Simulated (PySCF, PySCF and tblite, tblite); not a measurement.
# C₄H₆F₂: telling isomers apart by computed NMR

Can the signals of one isomer of C₄H₆F₂ be assigned among several candidates?

Programs: PySCF 2.14.0 with density-fitted response routines of our own, and tblite 0.8.0. All values are computed, except where a source is named. Atoms count from 0 throughout.

## (1) The molecule as given

12 atoms, charge 0, multiplicity 1; geometry from: MMFF94s geometry. This is the first candidate.

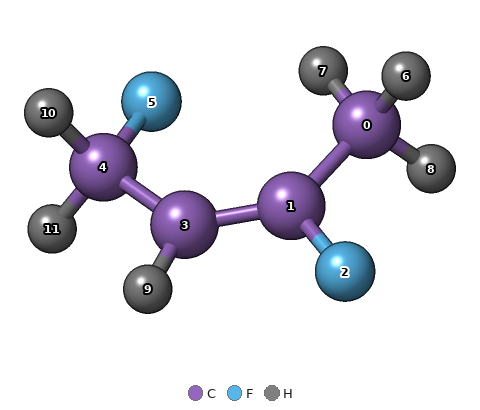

The starting geometry (carbon purple, fluorine blue, hydrogen grey), atoms numbered.

## (2) GFN2-xTB relaxation, isomer A, conformer 1

Job settings and geometry (Å):

```
{"job": {"xc": "GFN2-xTB", "basis": "xTB", "kind": "relax"}, "charge": 0, "multiplicity": 1}
C     -1.578400    -0.498100    -0.065800
C     -0.675000     0.678200    -0.172700
F     -1.372800     1.834700    -0.356000
C      0.643400     0.792300    -0.122900
C      1.675800    -0.272200     0.071400
F      1.188000    -1.555800    -0.090100
H     -2.283400    -0.330400     0.750200
H     -1.024400    -1.413500     0.113400
H     -2.153600    -0.597400    -0.989100
H      1.070600     1.782600    -0.218000
H      2.103700    -0.219000     1.099800
H      2.494000    -0.143600    -0.669700
```

Launch:

```console
$ OMP_NUM_THREADS=1 python ens_run.py task.json out
```

This one command runs the whole study; its stages follow in the order run.

Standard output:

```text
step      E/eV     max force
  0    -573.14081    0.506
  1    -573.14868    0.251
  2    -573.15148    0.167
  3    -573.15188    0.114
  4    -573.15209    0.040
  5    -573.15215    0.017
  6    -573.15218    0.015
  7    -573.15221    0.016
  8    -573.15223    0.011
  9    -573.15224    0.011
 10    -573.15225    0.011
 11    -573.15227    0.011
 12    -573.15228    0.008
 13    -573.15228    0.007
 14    -573.15229    0.007
 15    -573.15230    0.009
 16    -573.15230    0.007
 17    -573.15231    0.006
 18    -573.15231    0.005
 19    -573.15232    0.005
 20    -573.15232    0.004
```

The energy fell by 0.012 eV, and the atoms moved 0.01 Å (root mean square).

GFN2-xTB relaxation, isomer A, conformer 2:

Job settings and geometry (Å):

```
{"job": {"xc": "GFN2-xTB", "basis": "xTB", "kind": "relax"}, "charge": 0, "multiplicity": 1}
C      1.532400    -0.542000    -0.120800
C      0.692200     0.687500    -0.173600
F      1.406200     1.808900    -0.455500
C     -0.612500     0.837300    -0.000600
C     -1.611000    -0.229700     0.308300
F     -1.083700    -1.497900     0.281100
H      2.599800    -0.250400    -0.099700
H      1.342500    -1.169000    -1.014900
H      1.286700    -1.137400     0.778100
H     -1.041100     1.825700    -0.082300
H     -2.428500    -0.211300    -0.429800
H     -2.033700    -0.084400     1.316000
```

Standard output:

```text
step      E/eV     max force
  0    -573.12089    0.636
  1    -573.13519    0.312
  2    -573.14016    0.195
  3    -573.14078    0.098
  4    -573.14106    0.070
  5    -573.14112    0.034
  6    -573.14115    0.015
  7    -573.14119    0.013
  8    -573.14120    0.013
  9    -573.14122    0.009
 10    -573.14123    0.011
 11    -573.14124    0.011
 12    -573.14126    0.013
 13    -573.14128    0.015
 14    -573.14130    0.011
 15    -573.14131    0.010
 16    -573.14132    0.007
 17    -573.14133    0.007
 18    -573.14133    0.007
 19    -573.14134    0.007
 20    -573.14134    0.005
 21    -573.14134    0.004
 22    -573.14135    0.004
 23    -573.14135    0.004
 24    -573.14135    0.005
 25    -573.14135    0.004
 26    -573.14135    0.005
 27    -573.14136    0.009
 28    -573.14137    0.013
 29    -573.14139    0.019
 30    -573.14143    0.027
 31    -573.14150    0.035
 32    -573.14161    0.035
 33    -573.14176    0.035
 34    -573.14195    0.034
 35    -573.14202    0.091
 36    -573.14253    0.075
 37    -573.14326    0.110
 38    -573.14292    0.223
 39    -573.14469    0.052
 40    -573.14508    0.047
 41    -573.14533    0.098
 42    -573.14565    0.066
 43    -573.14651    0.039
 44    -573.14745    0.056
 45    -573.14770    0.099
 46    -573.14793    0.039
 47    -573.14812    0.033
 48    -573.14861    0.064
 49    -573.14878    0.036
 50    -573.14897    0.035
 51    -573.14948    0.083
 52    -573.14979    0.067
 53    -573.15004    0.043
 54    -573.15044    0.081
 55    -573.15063    0.048
 56    -573.15087    0.033
 57    -573.15121    0.063
 58    -573.15135    0.036
 59    -573.15147    0.028
 60    -573.15159    0.056
 61    -573.15172    0.040
 62    -573.15181    0.018
 63    -573.15188    0.018
 64    -573.15190    0.012
 65    -573.15192    0.011
 66    -573.15195    0.010
 67    -573.15198    0.009
 68    -573.15199    0.010
 69    -573.15200    0.007
 70    -573.15201    0.004
 71    -573.15201    0.004
```

The energy fell by 0.031 eV, and the atoms moved 0.46 Å (root mean square).

**GFN2-xTB relaxation, isomer A, conformer 3**

Job settings and geometry (Å):

```
{"job": {"xc": "GFN2-xTB", "basis": "xTB", "kind": "relax"}, "charge": 0, "multiplicity": 1}
C      1.605100    -0.297100    -0.277700
C      0.641200     0.769800     0.165900
F      1.195400     1.962700     0.496300
C     -0.683200     0.661400     0.310800
C     -1.542000    -0.531400     0.042500
F     -2.612200    -0.149700    -0.723200
H      2.429300    -0.361200     0.427200
H      2.011100    -0.027300    -1.253100
H      1.145900    -1.287600    -0.345000
H     -1.226400     1.530300     0.671900
H     -1.934400    -0.945600     0.967300
H     -1.028600    -1.325000    -0.508800
```

Standard output:

```text
step      E/eV     max force
  0    -573.08459    1.028
  1    -573.10147    0.643
  2    -573.11162    0.396
  3    -573.11891    0.241
  4    -573.12285    0.142
  5    -573.12427    0.107
  6    -573.12541    0.081
  7    -573.12604    0.066
  8    -573.12645    0.066
  9    -573.12671    0.061
 10    -573.12692    0.046
 11    -573.12709    0.038
 12    -573.12709    0.038
 13    -573.12716    0.032
 14    -573.12726    0.026
 15    -573.12731    0.024
 16    -573.12737    0.027
 17    -573.12741    0.021
 18    -573.12745    0.020
 19    -573.12750    0.016
 20    -573.12753    0.016
 21    -573.12755    0.013
 22    -573.12757    0.014
 23    -573.12760    0.018
 24    -573.12763    0.018
 25    -573.12766    0.015
 26    -573.12768    0.015
 27    -573.12770    0.018
 28    -573.12774    0.023
 29    -573.12779    0.025
 30    -573.12786    0.023
 31    -573.12793    0.029
 32    -573.12798    0.027
 33    -573.12802    0.019
 34    -573.12805    0.015
 35    -573.12808    0.016
 36    -573.12812    0.019
 37    -573.12815    0.017
 38    -573.12820    0.021
 39    -573.12825    0.025
 40    -573.12836    0.037
 41    -573.12853    0.048
 42    -573.12879    0.049
 43    -573.12912    0.055
 44    -573.12949    0.053
 45    -573.12985    0.053
 46    -573.13023    0.064
 47    -573.13047    0.066
 48    -573.13082    0.086
 49    -573.13112    0.028
 50    -573.13126    0.024
 51    -573.13147    0.067
 52    -573.13163    0.025
 53    -573.13175    0.019
 54    -573.13184    0.029
 55    -573.13190    0.022
 56    -573.13198    0.021
 57    -573.13209    0.022
 58    -573.13214    0.021
 59    -573.13216    0.015
 60    -573.13219    0.011
 61    -573.13222    0.010
 62    -573.13222    0.009
 63    -573.13224    0.009
 64    -573.13224    0.008
 65    -573.13225    0.008
 66    -573.13227    0.006
 67    -573.13228    0.007
 68    -573.13228    0.006
 69    -573.13228    0.003
```

Relaxing gained 0.048 eV and moved the atoms by 0.22 Å on average (rms).

## (3) Shieldings, isomer A, conformer 1: WP04/pcSseg-1 in dimethylsulfoxide

Job settings and geometry (Å):

```
{"job": {"xc": "WP04", "basis": "pcSseg-1", "solvent": "dimethylsulfoxide", "kind": "nmr", "pop": true}, "charge": 0, "multiplicity": 1}
C     -1.574485    -0.496647    -0.066319
C     -0.674358     0.680269    -0.172158
F     -1.373847     1.833527    -0.353786
C      0.644194     0.793788    -0.121718
C      1.671415    -0.273109     0.071589
F      1.195518    -1.549639    -0.083942
H     -2.280221    -0.334404     0.748332
H     -1.017559    -1.407863     0.110940
H     -2.148827    -0.596824    -0.987250
H      1.072672     1.781480    -0.218201
H      2.094788    -0.220464     1.083876
H      2.478748    -0.152302    -0.660778
```

Standard output:

```text
coarse grid: 10240 points
cycle   1  E = -362.7860702057  dE =  5.929e-01  |g| = 1.017e+00  |ddm| = 3.078e+00
cycle   2  E = -362.6282163444  dE =  1.579e-01  |g| = 1.458e+00  |ddm| = 1.562e+00
cycle   3  E = -362.9386195260  dE = -3.104e-01  |g| = 1.494e-01  |ddm| = 1.018e+00
cycle   4  E = -362.9432301228  dE = -4.611e-03  |g| = 3.743e-02  |ddm| = 1.221e-01
cycle   5  E = -362.9435256112  dE = -2.955e-04  |g| = 1.218e-02  |ddm| = 3.120e-02
cycle   6  E = -362.9435484613  dE = -2.285e-05  |g| = 4.464e-03  |ddm| = 1.060e-02
cycle   7  E = -362.9435518920  dE = -3.431e-06  |g| = 1.284e-03  |ddm| = 3.588e-03
final grid: 100272 points
cycle   8  E = -363.0132180403  dE = -5.771e-05  |g| = 8.642e-03  |ddm| = 2.699e-02
cycle   9  E = -363.0132027509  dE =  1.529e-05  |g| = 1.284e-02  |ddm| = 1.320e-02
cycle  10  E = -363.0132340750  dE = -3.132e-05  |g| = 1.403e-03  |ddm| = 7.779e-03
cycle  11  E = -363.0132344186  dE = -3.436e-07  |g| = 2.250e-04  |ddm| = 1.008e-03
cycle  12  E = -363.0132344241  dE = -5.574e-09  |g| = 1.559e-04  |ddm| = 2.370e-04
cycle  13  E = -363.0132344292  dE = -5.089e-09  |g| = 2.969e-05  |ddm| = 1.186e-04
cycle  14  E = -363.0132344294  dE = -1.776e-10  |g| = 1.172e-05  |ddm| = 2.791e-05
converged SCF energy = -363.0132344294

GIAO shielding tensors (ppm)
atom      isotropic    diamagn.    paramagn.     s11        s22        s33       span
  0 C      155.912     250.883     -94.972    145.095    147.605    175.035     29.940
  1 C        4.093     255.218    -251.125    -89.218     47.398     54.100    143.318
  2 F      274.999     481.095    -206.096    192.019    314.562    318.415    126.396
  3 C       63.771     261.769    -197.998    -25.651     84.575    132.389    158.040
  4 C       89.152     241.192    -152.039     56.119     67.869    143.469     87.350
  5 F      429.652     479.991     -50.339    402.232    425.968    460.756     58.524
  6 H       29.896      28.698       1.198     26.530     27.740     35.416      8.886
  7 H       29.381      31.878      -2.498     24.259     29.853     34.032      9.773
  8 H       29.820      28.523       1.297     26.578     27.588     35.294      8.716
  9 H       26.831      31.407      -4.576     24.729     26.333     29.431      4.701
 10 H       26.377      27.700      -1.323     22.430     26.232     30.469      8.039
 11 H       26.522      26.897      -0.375     22.327     26.374     30.866      8.539
```

Run time: 11 s. Hardware: 1 thread of Intel Xeon Platinum 8488C, shared host.

In short: HOMO -8.33 eV, LUMO -1.68 eV; dipole 1.58 D.

## (4) Single-point energy, isomer A, conformer 1: PBE0/def2-SVP in dimethylsulfoxide

The job, as its differences from that of step 3:

```diff
@@ -1,2 +1,2 @@
-{"job": {"xc": "WP04", "basis": "pcSseg-1", "solvent": "dimethylsulfoxide", "kind": "nmr", "pop": true}, "charge": 0, "multiplicity": 1}
+{"job": {"xc": "PBE0", "basis": "def2-SVP", "solvent": "dimethylsulfoxide", "kind": "sp"}, "charge": 0, "multiplicity": 1}
 C     -1.574485    -0.496647    -0.066319
```

Standard output:

```text
coarse grid: 10240 points
cycle   1  E = -354.9332350227  dE =  6.230e-01  |g| = 6.193e-01  |ddm| = 3.494e+00
cycle   2  E = -354.8974083406  dE =  3.583e-02  |g| = 7.871e-01  |ddm| = 1.164e+00
cycle   3  E = -354.9997970459  dE = -1.024e-01  |g| = 6.366e-02  |ddm| = 6.731e-01
cycle   4  E = -355.0005966667  dE = -7.996e-04  |g| = 2.287e-02  |ddm| = 7.028e-02
cycle   5  E = -355.0007198523  dE = -1.232e-04  |g| = 5.044e-03  |ddm| = 2.334e-02
cycle   6  E = -355.0007235796  dE = -3.727e-06  |g| = 2.187e-03  |ddm| = 5.439e-03
final grid: 100272 points
cycle   7  E = -355.0503213375  dE = -2.626e-05  |g| = 7.523e-03  |ddm| = 2.078e-02
cycle   8  E = -355.0503140097  dE =  7.328e-06  |g| = 1.013e-02  |ddm| = 1.449e-02
cycle   9  E = -355.0503334126  dE = -1.940e-05  |g| = 8.424e-04  |ddm| = 8.232e-03
cycle  10  E = -355.0503335513  dE = -1.388e-07  |g| = 1.219e-04  |ddm| = 8.716e-04
cycle  11  E = -355.0503335537  dE = -2.387e-09  |g| = 5.462e-05  |ddm| = 1.364e-04
cycle  12  E = -355.0503335544  dE = -6.866e-10  |g| = 2.102e-05  |ddm| = 6.860e-05
converged SCF energy = -355.0503335544
```

Run time: 4.3 s. Hardware: 1 thread of Intel Xeon Platinum 8488C, shared host.

This run: HOMO -7.00 eV, LUMO 0.74 eV; dipole 1.29 D.

## (5) Shieldings, isomer A, conformer 2: WP04/pcSseg-1 in dimethylsulfoxide

Job settings and geometry (Å):

```
{"job": {"xc": "WP04", "basis": "pcSseg-1", "solvent": "dimethylsulfoxide", "kind": "nmr", "pop": false}, "charge": 0, "multiplicity": 1}
C      1.531386    -0.529531    -0.058422
C      0.661963     0.648557    -0.307876
F      1.357324     1.703369    -0.804164
C     -0.639739     0.815407    -0.123647
C     -1.591063    -0.206883     0.413002
F     -1.314057    -1.479124    -0.032335
H      2.334209    -0.247320     0.622533
H      1.987520    -0.849433    -0.994969
H      0.966895    -1.352843     0.361974
H     -1.076689     1.771252    -0.370131
H     -2.612751     0.015909     0.090480
H     -1.555720    -0.251966     1.509854
```

Standard output:

```text
coarse grid: 10240 points
cycle   1  E = -362.7838723994  dE =  5.899e-01  |g| = 1.022e+00  |ddm| = 3.068e+00
cycle   2  E = -362.6194614231  dE =  1.644e-01  |g| = 1.472e+00  |ddm| = 1.555e+00
cycle   3  E = -362.9381460833  dE = -3.187e-01  |g| = 1.505e-01  |ddm| = 1.020e+00
cycle   4  E = -362.9429276422  dE = -4.782e-03  |g| = 3.687e-02  |ddm| = 1.242e-01
cycle   5  E = -362.9432298538  dE = -3.022e-04  |g| = 1.076e-02  |ddm| = 3.005e-02
cycle   6  E = -362.9432463085  dE = -1.645e-05  |g| = 4.105e-03  |ddm| = 8.421e-03
cycle   7  E = -362.9432486657  dE = -2.357e-06  |g| = 7.230e-04  |ddm| = 2.342e-03
final grid: 100272 points
cycle   8  E = -363.0137107589  dE = -5.776e-05  |g| = 9.058e-03  |ddm| = 2.548e-02
cycle   9  E = -363.0136923902  dE =  1.837e-05  |g| = 1.388e-02  |ddm| = 1.420e-02
cycle  10  E = -363.0137277799  dE = -3.539e-05  |g| = 1.532e-03  |ddm| = 8.682e-03
cycle  11  E = -363.0137282079  dE = -4.280e-07  |g| = 3.331e-04  |ddm| = 1.256e-03
cycle  12  E = -363.0137282243  dE = -1.646e-08  |g| = 2.057e-04  |ddm| = 3.523e-04
cycle  13  E = -363.0137282343  dE = -1.002e-08  |g| = 3.127e-05  |ddm| = 1.553e-04
cycle  14  E = -363.0137282345  dE = -1.857e-10  |g| = 1.147e-05  |ddm| = 2.408e-05
converged SCF energy = -363.0137282345

GIAO shielding tensors (ppm)
atom      isotropic    diamagn.    paramagn.     s11        s22        s33       span
  0 C      155.267     251.080     -95.813    144.792    146.862    174.146     29.354
  1 C       -1.522     255.421    -256.943   -101.918     44.293     53.060    154.979
  2 F      272.636     480.686    -208.049    181.430    307.713    328.767    147.337
  3 C       64.550     260.708    -196.157    -26.703     85.248    135.106    161.808
  4 C       90.655     242.009    -151.354     54.997     69.685    147.283     92.286
  5 F      420.071     479.973     -59.902    382.674    415.097    462.442     79.768
  6 H       29.868      28.541       1.327     26.473     27.688     35.444      8.970
  7 H       29.783      28.695       1.088     26.674     27.507     35.167      8.493
  8 H       29.498      31.985      -2.487     24.747     30.019     33.727      8.980
  9 H       26.607      31.430      -4.823     24.352     25.987     29.481      5.129
 10 H       26.695      26.952      -0.257     22.507     26.402     31.177      8.670
 11 H       26.408      28.653      -2.245     22.708     26.217     30.298      7.590
```

Run time: 10 s. Hardware: 1 thread of Intel Xeon Platinum 8488C, shared host.

This run: HOMO -8.42 eV, LUMO -1.96 eV; dipole 1.75 D.

## (6) Single-point energy, isomer A, conformer 2: PBE0/def2-SVP in dimethylsulfoxide

The job, as its differences from that of step 5:

```diff
@@ -1,2 +1,2 @@
-{"job": {"xc": "WP04", "basis": "pcSseg-1", "solvent": "dimethylsulfoxide", "kind": "nmr", "pop": false}, "charge": 0, "multiplicity": 1}
+{"job": {"xc": "PBE0", "basis": "def2-SVP", "solvent": "dimethylsulfoxide", "kind": "sp"}, "charge": 0, "multiplicity": 1}
 C      1.531386    -0.529531    -0.058422
```

Standard output:

```text
coarse grid: 10240 points
cycle   1  E = -354.9306004982  dE =  6.204e-01  |g| = 6.266e-01  |ddm| = 3.507e+00
cycle   2  E = -354.8909564666  dE =  3.964e-02  |g| = 8.048e-01  |ddm| = 1.226e+00
cycle   3  E = -354.9990376616  dE = -1.081e-01  |g| = 6.403e-02  |ddm| = 7.263e-01
cycle   4  E = -354.9998727262  dE = -8.351e-04  |g| = 2.321e-02  |ddm| = 7.340e-02
cycle   5  E = -355.0000016956  dE = -1.290e-04  |g| = 5.451e-03  |ddm| = 2.376e-02
cycle   6  E = -355.0000062553  dE = -4.560e-06  |g| = 2.493e-03  |ddm| = 6.512e-03
final grid: 100272 points
cycle   7  E = -355.0503794165  dE = -2.695e-05  |g| = 7.450e-03  |ddm| = 2.392e-02
cycle   8  E = -355.0503718819  dE =  7.535e-06  |g| = 9.996e-03  |ddm| = 1.404e-02
cycle   9  E = -355.0503916055  dE = -1.972e-05  |g| = 8.429e-04  |ddm| = 7.983e-03
cycle  10  E = -355.0503917493  dE = -1.437e-07  |g| = 1.362e-04  |ddm| = 8.426e-04
cycle  11  E = -355.0503917525  dE = -3.243e-09  |g| = 7.221e-05  |ddm| = 1.804e-04
cycle  12  E = -355.0503917536  dE = -1.078e-09  |g| = 1.822e-05  |ddm| = 7.408e-05
cycle  13  E = -355.0503917537  dE = -7.287e-11  |g| = 5.189e-06  |ddm| = 2.397e-05
converged SCF energy = -355.0503917537
```

Run time: 4.3 s. Hardware: 1 thread of Intel Xeon Platinum 8488C, shared host.

Key values: HOMO -7.10 eV, LUMO 0.43 eV; dipole 1.45 D.

## (7) Shieldings, isomer A, conformer 3: WP04/pcSseg-1 in dimethylsulfoxide

Job settings and geometry (Å):

```
{"job": {"xc": "WP04", "basis": "pcSseg-1", "solvent": "dimethylsulfoxide", "kind": "nmr", "pop": false}, "charge": 0, "multiplicity": 1}
C      1.605125    -0.291822    -0.272772
C      0.618315     0.756668     0.102182
F      1.210949     1.955032     0.330760
C     -0.693240     0.681651     0.264513
C     -1.529623    -0.541141     0.089097
F     -2.716040    -0.215468    -0.524816
H      2.180696    -0.590940     0.603154
H      2.300649     0.117798    -1.003711
H      1.114230    -1.165376    -0.687446
H     -1.238369     1.570181     0.548539
H     -1.799668    -0.976192     1.060501
H     -1.051824    -1.301078    -0.536028
```

Standard output:

```text
coarse grid: 10240 points
cycle   1  E = -362.7868613010  dE =  5.928e-01  |g| = 1.022e+00  |ddm| = 3.063e+00
cycle   2  E = -362.6218298633  dE =  1.650e-01  |g| = 1.473e+00  |ddm| = 1.540e+00
cycle   3  E = -362.9410718924  dE = -3.192e-01  |g| = 1.537e-01  |ddm| = 1.011e+00
cycle   4  E = -362.9461681519  dE = -5.096e-03  |g| = 3.607e-02  |ddm| = 1.297e-01
cycle   5  E = -362.9464517701  dE = -2.836e-04  |g| = 1.214e-02  |ddm| = 2.880e-02
cycle   6  E = -362.9464756234  dE = -2.385e-05  |g| = 4.387e-03  |ddm| = 9.410e-03
cycle   7  E = -362.9464790591  dE = -3.436e-06  |g| = 1.302e-03  |ddm| = 3.130e-03
final grid: 100272 points
cycle   8  E = -363.0153020017  dE = -4.885e-05  |g| = 1.147e-02  |ddm| = 2.768e-02
cycle   9  E = -363.0152677233  dE =  3.428e-05  |g| = 1.834e-02  |ddm| = 1.814e-02
cycle  10  E = -363.0153275239  dE = -5.980e-05  |g| = 1.711e-03  |ddm| = 1.153e-02
cycle  11  E = -363.0153281301  dE = -6.062e-07  |g| = 3.960e-04  |ddm| = 1.402e-03
cycle  12  E = -363.0153281585  dE = -2.842e-08  |g| = 2.121e-04  |ddm| = 4.067e-04
cycle  13  E = -363.0153281686  dE = -1.012e-08  |g| = 3.009e-05  |ddm| = 1.497e-04
cycle  14  E = -363.0153281688  dE = -1.691e-10  |g| = 1.164e-05  |ddm| = 2.502e-05
converged SCF energy = -363.0153281688

GIAO shielding tensors (ppm)
atom      isotropic    diamagn.    paramagn.     s11        s22        s33       span
  0 C      156.677     251.196     -94.519    145.568    149.411    175.052     29.483
  1 C        2.655     255.556    -252.901    -92.785     45.938     54.812    147.597
  2 F      274.379     480.788    -206.410    183.383    311.673    328.080    144.698
  3 C       62.869     258.817    -195.948    -27.161     84.037    131.730    158.891
  4 C       89.369     246.050    -156.681     52.771     68.909    146.428     93.657
  5 F      415.618     474.586     -58.968    384.996    410.695    451.163     66.167
  6 H       29.797      28.891       0.905     26.355     27.414     35.621      9.266
  7 H       29.913      28.291       1.622     26.289     28.046     35.404      9.116
  8 H       29.841      31.919      -2.077     25.661     29.846     34.018      8.357
  9 H       26.475      31.237      -4.762     24.187     25.572     29.665      5.478
 10 H       26.495      28.591      -2.096     22.376     27.261     29.848      7.472
 11 H       26.652      30.911      -4.259     22.576     26.837     30.542      7.966
```

It took 9.9 s on 1 thread of Intel Xeon Platinum 8488C, shared host.

Key values: HOMO -8.49 eV, LUMO -1.88 eV; dipole 3.23 D.

## (8) Single-point energy, isomer A, conformer 3: PBE0/def2-SVP in dimethylsulfoxide

The job, as its differences from that of step 7:

```diff
@@ -1,2 +1,2 @@
-{"job": {"xc": "WP04", "basis": "pcSseg-1", "solvent": "dimethylsulfoxide", "kind": "nmr", "pop": false}, "charge": 0, "multiplicity": 1}
+{"job": {"xc": "PBE0", "basis": "def2-SVP", "solvent": "dimethylsulfoxide", "kind": "sp"}, "charge": 0, "multiplicity": 1}
 C      1.605125    -0.291822    -0.272772
```

Standard output:

```text
coarse grid: 10240 points
cycle   1  E = -354.9300218912  dE =  6.241e-01  |g| = 6.352e-01  |ddm| = 3.491e+00
cycle   2  E = -354.8882262372  dE =  4.180e-02  |g| = 8.188e-01  |ddm| = 1.227e+00
cycle   3  E = -355.0001271233  dE = -1.119e-01  |g| = 6.544e-02  |ddm| = 7.282e-01
cycle   4  E = -355.0010135549  dE = -8.864e-04  |g| = 2.334e-02  |ddm| = 7.686e-02
cycle   5  E = -355.0011429828  dE = -1.294e-04  |g| = 6.013e-03  |ddm| = 2.416e-02
cycle   6  E = -355.0011491151  dE = -6.132e-06  |g| = 2.498e-03  |ddm| = 6.610e-03
final grid: 100272 points
cycle   7  E = -355.0505167045  dE = -2.537e-05  |g| = 7.679e-03  |ddm| = 2.158e-02
cycle   8  E = -355.0505081545  dE =  8.550e-06  |g| = 1.038e-02  |ddm| = 1.483e-02
cycle   9  E = -355.0505297512  dE = -2.160e-05  |g| = 8.479e-04  |ddm| = 8.478e-03
cycle  10  E = -355.0505299005  dE = -1.494e-07  |g| = 1.407e-04  |ddm| = 8.368e-04
cycle  11  E = -355.0505299038  dE = -3.272e-09  |g| = 8.004e-05  |ddm| = 1.787e-04
cycle  12  E = -355.0505299051  dE = -1.342e-09  |g| = 1.489e-05  |ddm| = 7.814e-05
cycle  13  E = -355.0505299052  dE = -4.468e-11  |g| = 5.390e-06  |ddm| = 1.850e-05
converged SCF energy = -355.0505299052
```

It took 4.3 s on 1 thread of Intel Xeon Platinum 8488C, shared host.

In short: HOMO -7.16 eV, LUMO 0.55 eV; dipole 2.97 D.

(Part 1 of 4 ends here.)
